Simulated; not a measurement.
# States layer by layer in three layers of 1T-SnS₂

The density of states of three layers of 1T-SnS₂, projected onto the atoms of each layer (PBE-D3(BJ), 18 × 18 k-points in the plane). Symbols along the top name the layers, the dashed line is the valence edge. The brightest or darkest 1 % of values share one colour.

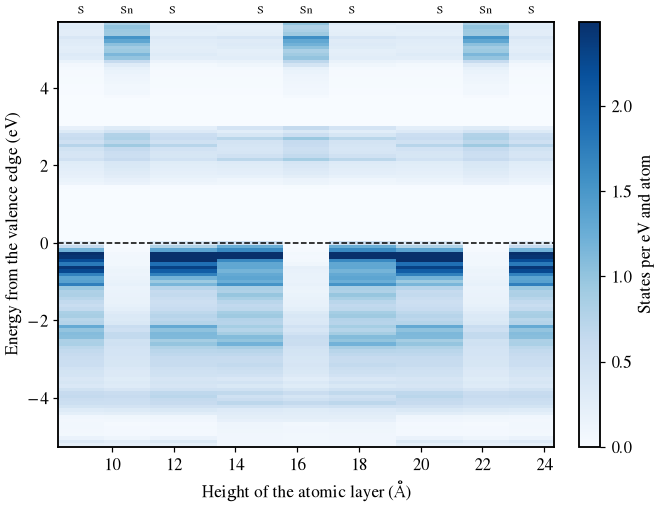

On this mesh of k-points the gap is 1.47 eV, and no layer has states in it. In the top 1 eV of the valence band the S layers at 9.0, 12.0, 20.6 and 23.6 Å have the most states per atom (1.71 per eV), in the lowest 1 eV of the conduction band the Sn layer at 16.3 Å (0.39). Spin–orbit coupling is left out.

Values given without a source come from calculations.

Run time: 42 s on 4 threads of Arm Neoverse V2, shared host (SCF, bands and DOS, PBE-D3(BJ), SnS2, 9 atoms, k-mesh 18×18×1, cutoff 420 eV).
